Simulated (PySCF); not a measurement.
**C6H10BNO (SMILES C#C/C=C\COBNC): density, localisation and related maps**

Input file:

```
{"job": {"kind": "nmr", "xc": "PBE0", "basis": "pcSseg-1"}, "charge": 0, "multiplicity": 1}
C     -3.403454    -1.672237    -1.054765
C     -3.281768    -0.710878    -0.344544
C     -3.168970     0.424004     0.485056
C     -2.010211     0.907465     0.928753
C     -0.670307     0.313126     0.620739
O      0.310691     1.321080     0.646608
B      1.624027     1.096964     0.401393
N      2.162336    -0.159095     0.102045
C      3.545163    -0.469109    -0.170427
H     -3.510824    -2.510523    -1.676306
H     -4.105828     0.894331     0.754477
H     -1.983378     1.785629     1.556294
H     -0.437532    -0.455008     1.378672
H     -0.698138    -0.185295    -0.359348
H      2.314748     2.040728     0.458297
H      1.570709    -0.975284     0.051989
H      4.130193     0.445932    -0.118620
H      3.661662    -0.902284    -1.168814
H      3.941079    -1.180294     0.561694
```

Launched as:

```sh
OMP_NUM_THREADS=1 python probes_run.py task.json out
```

Geometry: GFN2-xTB.

Level of theory: PBE0/pcSseg-1, SCF density, gas phase, non-relativistic (PySCF).

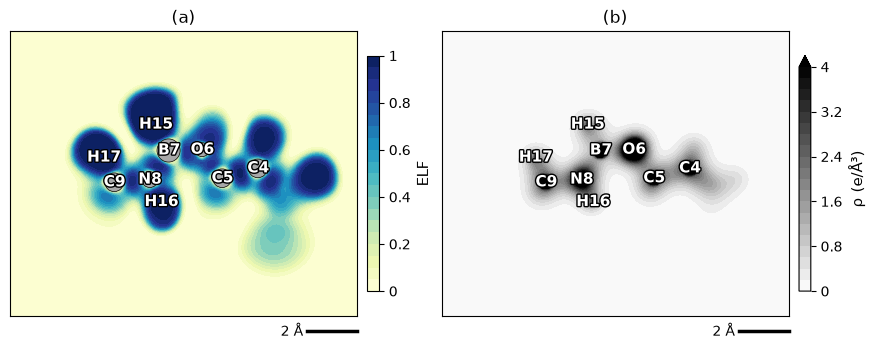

Figure 1. (a) electron localisation function; (b) total electron density on the plane of atoms B7, N8 and C9. Grey discs cover the atomic cores in the ELF map.

**What does the map show?**

The plane passes through C, O, B, N and H nuclei.
B–O (1.35 Å): ρ is about 2.1 e/Å³ halfway; the ELF peaks at about 0.90 between the atoms (a short, strongly polar bond).
B–N (1.40 Å): ρ at the midpoint is about 1.9 e/Å³; the ELF peaks at about 0.95 between the atoms, as expected for a short, strongly polar bond.
C–O (1.41 Å): the density is about 2.1 e/Å³ at the midpoint, with its minimum of 1.8 e/Å³ about 0.5 Å from C; the ELF peaks at about 0.90 between the atoms, as expected for a shared but strongly polarised pair.
C–N (1.44 Å): ρ at the midpoint is about 1.9 e/Å³; the ELF peaks at about 0.95 between the atoms, as expected for a covalent bond.
N–H (1.01 Å): ρ is about 2.8 e/Å³ halfway; the ELF climbs to about 1 towards the hydrogen, as it does in any bond to H; a covalent bond by its length.
The ELF also peaks beside O6, away from the bonds: lone-pair regions.

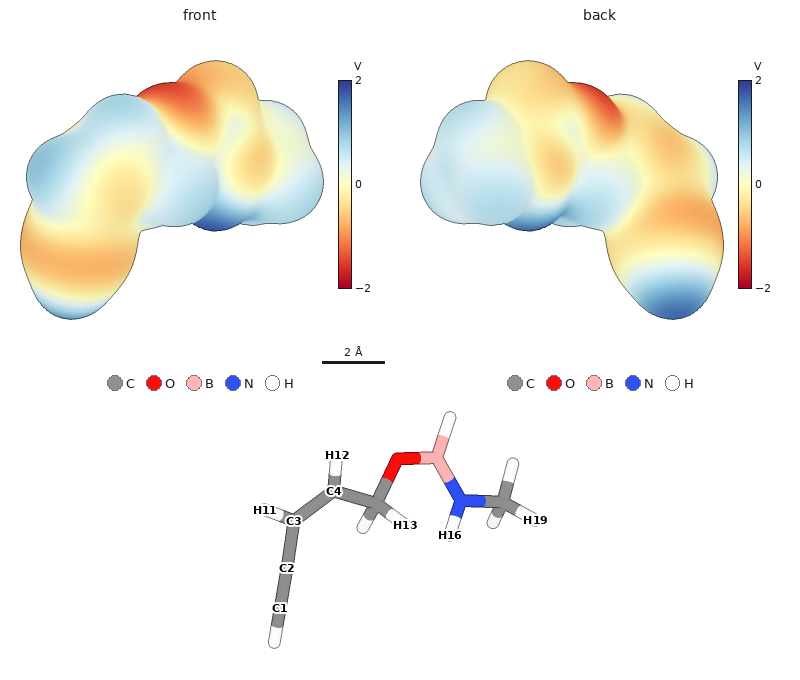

Figure 2. The electrostatic potential painted on the density surface at 0.002 e/bohr³, seen from the front and from behind; red is negative and blue positive. The bare structure is drawn below in the same view.

**Which sites attract a positive test charge, and which a negative one?**

A positive charge is drawn to the negative regions and a negative charge to the positive ones. The most negative region (about −1.5 V, or −35 kcal/mol for a unit charge) lies over O6, the most positive (about +1.7 V, or +39 kcal/mol for a unit charge) over H16. O6 is a likely acceptor of a hydrogen bond.

**How polar is the molecule by this calculation?**

Its dipole moment is 2.39 D.

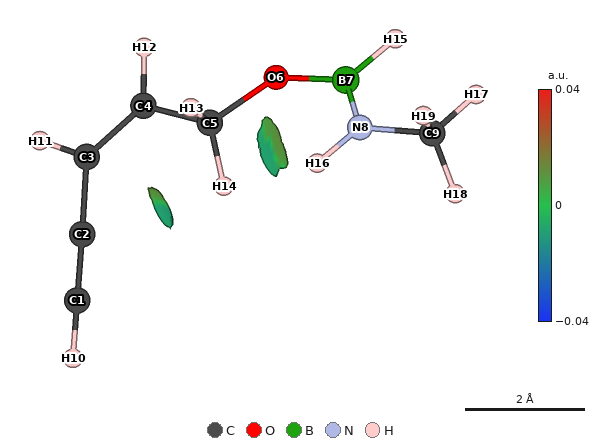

Figure 3. Non-covalent interaction (NCI) plot: the surface where the reduced density gradient is 0.5, for densities under 0.05 a.u., coloured by sign(λ₂)ρ; seen at a tilt.

**What holds or crowds the atoms apart from the covalent bonds?**

- Near H14, C2 and C5: mostly steric crowding (olive to red)
- Near H16, H14 and C5: mostly steric crowding (olive to red)

Cost: the PBE0/pcSseg-1 NMR shielding run behind this (19 atoms in its input) took 81 s on one thread of Arm Neoverse N1, with a peak memory of 0.92 GiB. The host was shared with other jobs, which can slow a run.
